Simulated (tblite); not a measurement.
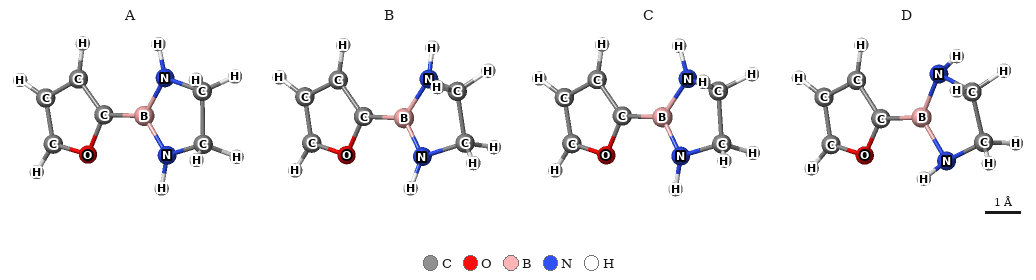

4 geometries from one relaxation of C$_{6}$H$_{9}$BN$_{2}$O, in shuffled order. Style: ball-and-stick. Shown from a free direction.

These are results of tblite, GFN2-xTB geometry optimisation, gas phase, not measurements. 

### Put them in the order of the run, from the start to the converged end.

D, B, C, A. They are steps 0, 11, 25, 67, at +1.324 eV, +0.244 eV, +0.059 eV relative to the last. Over 67 geometry steps the energy falls by 1.324 eV. The largest moves after the best rigid fit, 0.96 Å, are those of H atoms. By element the largest moves are H 0.96 Å, C 0.23 Å, N 0.19 Å, O 0.06 Å, B 0.05 Å. Near-neighbour distances that change, for instance: B–N 1.519 → 1.404 Å, C–O 1.306 → 1.359 Å, H–N 1.046 → 1.003 Å, C–O 1.296 → 1.339 Å. Bond angles that change, for instance: B–N–H 105.9° → 129.7°, B–N–H 106.7° → 130.4°, B–N–C 101.5° → 112.1°. Groups turn about C–C by about 25°.

Run time: the GFN2-xTB geometry optimisation behind this (19 atoms in its input) needed 0.84 s (wall time) on one thread of Arm Neoverse N1, with a peak memory of 0.18 GiB. The host was shared with other jobs, which can slow a run.
